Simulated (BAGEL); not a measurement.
**One shape, several levels: triplet C6H12**

Aim: a comparison of 3 runs (UHF/STO-3G, ROHF/6-31G*, UHF/6-31G*) of triplet C6H12. 

Program for the calculation: BAGEL 1.2.2.

### Step 1. The molecule

C6H12: 18 atoms, total charge 0, spin state triplet. SMILES of the parent species: `C=CC(C)CC`. The coordinates come from a PBE0-D4/def2-TZVP relaxation. This is one conformer, not always the lowest. That shape belongs to the parent species and isn't relaxed for this state.

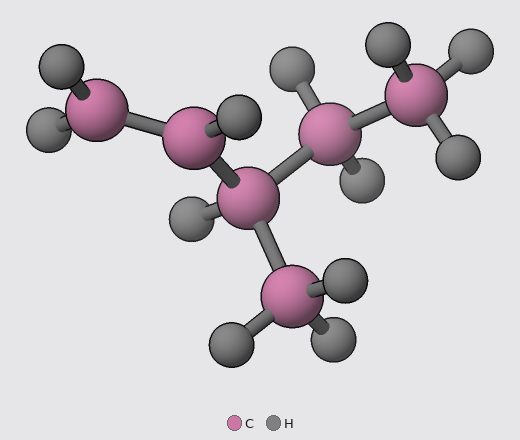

The structure, seen from a chosen angle (carbon pink, hydrogen grey).

### Step 2. A single-point energy at UHF/STO-3G (density fitting with cc-pvqz-jkfit) (run 1)

Input file hf.json:

```json
{ "bagel" : [

{
  "title" : "molecule",
  "basis" : "sto-3g",
  "df_basis" : "cc-pvqz-jkfit",
  "angstrom" : "true",
  "geometry" : [
    { "atom" : "C", "xyz" : [      -2.053410,      -1.332860,      -0.778400 ] },
    { "atom" : "C", "xyz" : [      -1.198580,      -0.652680,      -0.027830 ] },
    { "atom" : "C", "xyz" : [       0.270020,      -0.533830,      -0.291410 ] },
    { "atom" : "C", "xyz" : [       1.072950,      -1.044420,       0.902170 ] },
    { "atom" : "C", "xyz" : [       0.667620,       0.897280,      -0.684300 ] },
    { "atom" : "C", "xyz" : [       0.409830,       1.962610,       0.369400 ] },
    { "atom" : "H", "xyz" : [      -3.109090,      -1.383680,      -0.537410 ] },
    { "atom" : "H", "xyz" : [      -1.725170,      -1.866650,      -1.665660 ] },
    { "atom" : "H", "xyz" : [      -1.570760,      -0.139520,       0.857840 ] },
    { "atom" : "H", "xyz" : [       0.500440,      -1.172410,      -1.152390 ] },
    { "atom" : "H", "xyz" : [       2.146630,      -0.938310,       0.724090 ] },
    { "atom" : "H", "xyz" : [       0.860650,      -2.098950,       1.089640 ] },
    { "atom" : "H", "xyz" : [       0.829130,      -0.493850,       1.814340 ] },
    { "atom" : "H", "xyz" : [       1.733650,       0.892480,      -0.938840 ] },
    { "atom" : "H", "xyz" : [       0.131840,       1.160920,      -1.601660 ] },
    { "atom" : "H", "xyz" : [       0.732550,       2.942220,       0.010060 ] },
    { "atom" : "H", "xyz" : [       0.953560,       1.761200,       1.295320 ] },
    { "atom" : "H", "xyz" : [      -0.651880,       2.040460,       0.615030 ] }
  ]
},

{
  "title" : "uhf",
  "nopen" : 2
},

{
  "title" : "print",
  "file" : "orbitals.molden",
  "orbitals" : "true"
}

]}
```

Launch:

```sh
$ BAGEL_NUM_THREADS=1 BAGEL hf.json > hf.out
```

What it wrote:

```text
* using 1 threads per process

  ===============================================================
  ===============================================================

  *** Geometry ***

  { "atom" : "C", "xyz" : [     -3.880383,     -2.518740,     -1.470963 ] },
  { "atom" : "C", "xyz" : [     -2.264988,     -1.233386,     -0.052591 ] },
  { "atom" : "C", "xyz" : [      0.510264,     -1.008792,     -0.550685 ] },
  { "atom" : "C", "xyz" : [      2.027582,     -1.973668,      1.704854 ] },
  { "atom" : "C", "xyz" : [      1.261619,      1.695613,     -1.293140 ] },
  { "atom" : "C", "xyz" : [      0.774466,      3.708795,      0.698065 ] },
  { "atom" : "H", "xyz" : [     -5.875329,     -2.614776,     -1.015558 ] },
  { "atom" : "H", "xyz" : [     -3.260099,     -3.527457,     -3.147641 ] },
  { "atom" : "H", "xyz" : [     -2.968306,     -0.263655,      1.621083 ] },
  { "atom" : "H", "xyz" : [      0.945695,     -2.215534,     -2.177701 ] },
  { "atom" : "H", "xyz" : [      4.056543,     -1.773149,      1.368332 ] },
  { "atom" : "H", "xyz" : [      1.626393,     -3.966441,      2.059121 ] },
  { "atom" : "H", "xyz" : [      1.566829,     -0.933241,      3.428606 ] },
  { "atom" : "H", "xyz" : [      3.276124,      1.686543,     -1.774150 ] },
  { "atom" : "H", "xyz" : [      0.249141,      2.193821,     -3.026699 ] },
  { "atom" : "H", "xyz" : [      1.384319,      5.559990,      0.019011 ] },
  { "atom" : "H", "xyz" : [      1.801967,      3.328186,      2.447800 ] },
  { "atom" : "H", "xyz" : [     -1.231875,      3.855911,      1.162238 ] },

  Number of auxiliary basis functions:     1248

  Since a DF basis is specified, we compute 2- and 3-index integrals:
    o Being stored without compression. Storage requirement is 0.018 GB

  Number of basis functions:       42
  Number of electrons      :       48

    * METHOD: MOLECULE                             2.00

  *** Open-shell HF ***

  === Nuclear Repulsion ===
   241.1937972206

      * DIIS with orbital gradients will be used.

  === UHF iteration (sto-3g) ===
      0       -231.18720451          0.01593778           0.26
      1       -231.25225692          0.00498333           0.27
      2       -231.25991776          0.00159968           0.28
      3       -231.26120859          0.00046442           0.27
      4       -231.26146244          0.00008158           0.28
      5       -231.26151887          0.00001523           0.26
      6       -231.26152932          0.00000755           0.26
      7       -231.26153371          0.00000359           0.26
      8       -231.26153477          0.00000062           0.26
      9       -231.26153479          0.00000035           0.25
     10       -231.26153480          0.00000019           0.27
     11       -231.26153480          0.00000004           0.29
     12       -231.26153480          0.00000001           0.28
     13       -231.26153480          0.00000001           0.27
    * SCF iteration converged.

    * S^2 (UHF) is 2.0223

    * Permanent dipole moment:
           (   -0.013155,    -0.002405,     0.011959) a.u.

    * METHOD: UHF                                  4.05

    * METHOD: PRINT                                0.00

  ===============================================================
```

Wall time 6.3 s (1 thread of Arm Neoverse V2, shared host); peak memory 0.15 GiB.

### Step 3. The energy at ROHF/6-31G(d) (density fitting with cc-pvqz-jkfit, spherical functions) (run 2)

Input file calc.json:

```json
{ "bagel" : [

{
  "title" : "molecule",
  "basis" : "6-31gs.json",
  "df_basis" : "cc-pvqz-jkfit",
  "angstrom" : "true",
  "geometry" : [
    { "atom" : "C", "xyz" : [   -2.053410,   -1.332860,   -0.778400 ] },
    { "atom" : "C", "xyz" : [   -1.198580,   -0.652680,   -0.027830 ] },
    { "atom" : "C", "xyz" : [    0.270020,   -0.533830,   -0.291410 ] },
    { "atom" : "C", "xyz" : [    1.072950,   -1.044420,    0.902170 ] },
    { "atom" : "C", "xyz" : [    0.667620,    0.897280,   -0.684300 ] },
    { "atom" : "C", "xyz" : [    0.409830,    1.962610,    0.369400 ] },
    { "atom" : "H", "xyz" : [   -3.109090,   -1.383680,   -0.537410 ] },
    { "atom" : "H", "xyz" : [   -1.725170,   -1.866650,   -1.665660 ] },
    { "atom" : "H", "xyz" : [   -1.570760,   -0.139520,    0.857840 ] },
    { "atom" : "H", "xyz" : [    0.500440,   -1.172410,   -1.152390 ] },
    { "atom" : "H", "xyz" : [    2.146630,   -0.938310,    0.724090 ] },
    { "atom" : "H", "xyz" : [    0.860650,   -2.098950,    1.089640 ] },
    { "atom" : "H", "xyz" : [    0.829130,   -0.493850,    1.814340 ] },
    { "atom" : "H", "xyz" : [    1.733650,    0.892480,   -0.938840 ] },
    { "atom" : "H", "xyz" : [    0.131840,    1.160920,   -1.601660 ] },
    { "atom" : "H", "xyz" : [    0.732550,    2.942220,    0.010060 ] },
    { "atom" : "H", "xyz" : [    0.953560,    1.761200,    1.295320 ] },
    { "atom" : "H", "xyz" : [   -0.651880,    2.040460,    0.615030 ] }
  ]
},
{ "title" : "rohf", "nopen" : 2 },
{ "title" : "print", "file" : "orbitals.molden", "orbitals" : "true" }

]}
```

The basis set 6-31G* is read from a file made from the Basis Set Exchange's data (not shown).

Launch:

```sh
$ BAGEL_NUM_THREADS=1 BAGEL calc.json > calc.out
```

What it wrote:

```text
* using 1 threads per process

  ===============================================================
  ===============================================================

  *** Geometry ***

  { "atom" : "C", "xyz" : [     -3.880383,     -2.518740,     -1.470963 ] },
  { "atom" : "C", "xyz" : [     -2.264988,     -1.233386,     -0.052591 ] },
  { "atom" : "C", "xyz" : [      0.510264,     -1.008792,     -0.550685 ] },
  { "atom" : "C", "xyz" : [      2.027582,     -1.973668,      1.704854 ] },
  { "atom" : "C", "xyz" : [      1.261619,      1.695613,     -1.293140 ] },
  { "atom" : "C", "xyz" : [      0.774466,      3.708795,      0.698065 ] },
  { "atom" : "H", "xyz" : [     -5.875329,     -2.614776,     -1.015558 ] },
  { "atom" : "H", "xyz" : [     -3.260099,     -3.527457,     -3.147641 ] },
  { "atom" : "H", "xyz" : [     -2.968306,     -0.263655,      1.621083 ] },
  { "atom" : "H", "xyz" : [      0.945695,     -2.215534,     -2.177701 ] },
  { "atom" : "H", "xyz" : [      4.056543,     -1.773149,      1.368332 ] },
  { "atom" : "H", "xyz" : [      1.626393,     -3.966441,      2.059121 ] },
  { "atom" : "H", "xyz" : [      1.566829,     -0.933241,      3.428606 ] },
  { "atom" : "H", "xyz" : [      3.276124,      1.686543,     -1.774150 ] },
  { "atom" : "H", "xyz" : [      0.249141,      2.193821,     -3.026699 ] },
  { "atom" : "H", "xyz" : [      1.384319,      5.559990,      0.019011 ] },
  { "atom" : "H", "xyz" : [      1.801967,      3.328186,      2.447800 ] },
  { "atom" : "H", "xyz" : [     -1.231875,      3.855911,      1.162238 ] },

  Number of auxiliary basis functions:     1248

  Since a DF basis is specified, we compute 2- and 3-index integrals:
    o Being stored without compression. Storage requirement is 0.116 GB

  Number of basis functions:      108
  Number of electrons      :       48

    * METHOD: MOLECULE                             2.30

  *** Open-shell HF ***

  === Nuclear Repulsion ===
   241.1937972206

      * DIIS with orbital gradients will be used.

  === ROHF iteration (6-31gs.json) ===
      0       -233.83293401          0.02595450           0.80
      1       -234.00339947          0.00855659           0.76
      2       -234.02669377          0.00369154           0.83
      3       -234.03079353          0.00108194           0.82
      4       -234.03168469          0.00026039           0.82
      5       -234.03181695          0.00011264           0.76
      6       -234.03183676          0.00003611           0.78
      7       -234.03184451          0.00002107           0.78
      8       -234.03184586          0.00000869           0.81
      9       -234.03184609          0.00000236           0.83
     10       -234.03184604          0.00000092           0.83
     11       -234.03184599          0.00000032           0.84
     12       -234.03184598          0.00000012           0.79
     13       -234.03184598          0.00000005           0.84
     14       -234.03184599          0.00000003           0.80
     15       -234.03184599          0.00000002           0.75
     16       -234.03184599          0.00000001           0.75
    * SCF iteration converged.

    * S^2 (ROHF) is 2.0000

    * Permanent dipole moment:
           (    0.003749,    -0.000203,     0.015174) a.u.

    * METHOD: ROHF                                14.34

    * METHOD: PRINT                                0.02

  ===============================================================
```

Wall time 17 s (1 thread of Arm Neoverse V2, shared host); peak memory 0.37 GiB.

### Step 4. The energy at UHF/6-31G(d) (density fitting with cc-pvqz-jkfit, spherical functions) (run 3)

Input file hf.json:

```json
{ "bagel": [

{
  "title": "molecule",
  "basis": "6-31gs.json",
  "df_basis": "cc-pvqz-jkfit",
  "angstrom": true,
  "geometry": [
    { "atom": "C", "xyz": [   -2.053410,   -1.332860,   -0.778400 ] },
    { "atom": "C", "xyz": [   -1.198580,   -0.652680,   -0.027830 ] },
    { "atom": "C", "xyz": [    0.270020,   -0.533830,   -0.291410 ] },
    { "atom": "C", "xyz": [    1.072950,   -1.044420,    0.902170 ] },
    { "atom": "C", "xyz": [    0.667620,    0.897280,   -0.684300 ] },
    { "atom": "C", "xyz": [    0.409830,    1.962610,    0.369400 ] },
    { "atom": "H", "xyz": [   -3.109090,   -1.383680,   -0.537410 ] },
    { "atom": "H", "xyz": [   -1.725170,   -1.866650,   -1.665660 ] },
    { "atom": "H", "xyz": [   -1.570760,   -0.139520,    0.857840 ] },
    { "atom": "H", "xyz": [    0.500440,   -1.172410,   -1.152390 ] },
    { "atom": "H", "xyz": [    2.146630,   -0.938310,    0.724090 ] },
    { "atom": "H", "xyz": [    0.860650,   -2.098950,    1.089640 ] },
    { "atom": "H", "xyz": [    0.829130,   -0.493850,    1.814340 ] },
    { "atom": "H", "xyz": [    1.733650,    0.892480,   -0.938840 ] },
    { "atom": "H", "xyz": [    0.131840,    1.160920,   -1.601660 ] },
    { "atom": "H", "xyz": [    0.732550,    2.942220,    0.010060 ] },
    { "atom": "H", "xyz": [    0.953560,    1.761200,    1.295320 ] },
    { "atom": "H", "xyz": [   -0.651880,    2.040460,    0.615030 ] }
  ]
},
{
  "title": "uhf",
  "nopen": 2
},
{
  "title": "print",
  "file": "orbitals.molden",
  "orbitals": true
}

]}
```

The basis set 6-31G* is read from a file made from the Basis Set Exchange's data (not shown).

Launch:

```sh
$ BAGEL_NUM_THREADS=1 BAGEL hf.json > hf.out
```

What it wrote:

```text
* using 1 threads per process

  ===============================================================
  ===============================================================

  *** Geometry ***

  { "atom" : "C", "xyz" : [     -3.880383,     -2.518740,     -1.470963 ] },
  { "atom" : "C", "xyz" : [     -2.264988,     -1.233386,     -0.052591 ] },
  { "atom" : "C", "xyz" : [      0.510264,     -1.008792,     -0.550685 ] },
  { "atom" : "C", "xyz" : [      2.027582,     -1.973668,      1.704854 ] },
  { "atom" : "C", "xyz" : [      1.261619,      1.695613,     -1.293140 ] },
  { "atom" : "C", "xyz" : [      0.774466,      3.708795,      0.698065 ] },
  { "atom" : "H", "xyz" : [     -5.875329,     -2.614776,     -1.015558 ] },
  { "atom" : "H", "xyz" : [     -3.260099,     -3.527457,     -3.147641 ] },
  { "atom" : "H", "xyz" : [     -2.968306,     -0.263655,      1.621083 ] },
  { "atom" : "H", "xyz" : [      0.945695,     -2.215534,     -2.177701 ] },
  { "atom" : "H", "xyz" : [      4.056543,     -1.773149,      1.368332 ] },
  { "atom" : "H", "xyz" : [      1.626393,     -3.966441,      2.059121 ] },
  { "atom" : "H", "xyz" : [      1.566829,     -0.933241,      3.428606 ] },
  { "atom" : "H", "xyz" : [      3.276124,      1.686543,     -1.774150 ] },
  { "atom" : "H", "xyz" : [      0.249141,      2.193821,     -3.026699 ] },
  { "atom" : "H", "xyz" : [      1.384319,      5.559990,      0.019011 ] },
  { "atom" : "H", "xyz" : [      1.801967,      3.328186,      2.447800 ] },
  { "atom" : "H", "xyz" : [     -1.231875,      3.855911,      1.162238 ] },

  Number of auxiliary basis functions:     1248

  Since a DF basis is specified, we compute 2- and 3-index integrals:
    o Being stored without compression. Storage requirement is 0.116 GB

  Number of basis functions:      108
  Number of electrons      :       48

    * METHOD: MOLECULE                             2.27

  *** Open-shell HF ***

  === Nuclear Repulsion ===
   241.1937972206

      * DIIS with orbital gradients will be used.

  === UHF iteration (6-31gs.json) ===
      0       -233.83293401          0.02595450           0.78
      1       -234.01065103          0.00851750           0.77
      2       -234.03481892          0.00368696           0.80
      3       -234.03903646          0.00107501           0.76
      4       -234.04020253          0.00026441           0.81
      5       -234.04032995          0.00012190           0.78
      6       -234.04036805          0.00003603           0.79
      7       -234.04037490          0.00002025           0.79
      8       -234.04037741          0.00000858           0.78
      9       -234.04037765          0.00000213           0.75
     10       -234.04037766          0.00000079           0.78
     11       -234.04037767          0.00000034           0.82
     12       -234.04037767          0.00000016           0.79
     13       -234.04037767          0.00000008           0.80
     14       -234.04037767          0.00000004           0.80
     15       -234.04037767          0.00000002           0.81
     16       -234.04037767          0.00000001           0.79
    * SCF iteration converged.

    * S^2 (UHF) is 2.0212

    * Permanent dipole moment:
           (   -0.000774,    -0.002089,     0.015131) a.u.

    * METHOD: UHF                                 14.21

    * METHOD: PRINT                                0.02

  ===============================================================
```

Run time: 17 s. Hardware: 1 thread of Arm Neoverse V2, shared host; peak memory 0.37 GiB.

### Step 5. All runs side by side

```csv
run,level,energy (Eh),dipole moment (D),⟨S²⟩,wall time
1,UHF/STO-3G (density fitting with cc-pvqz-jkfit),-231.261535,0.05,2.022,6.3 s
2,"ROHF/6-31G* (density fitting with cc-pvqz-jkfit, spherical functions)",-234.031846,0.04,2.000,17 s
3,"UHF/6-31G* (density fitting with cc-pvqz-jkfit, spherical functions)",-234.040378,0.04,2.021,17 s
```

### Step 6. Outcome

| quantity | value |
| --- | --- |
| run 3: total energy | -234.04038 Eh |
| run 3: dipole moment | 0.04 D |
| run 3: ⟨S²⟩ | 2.021 |

In run 1 the basis is minimal, so the values are rough. All runs together took 40 s, the longest 17 s.
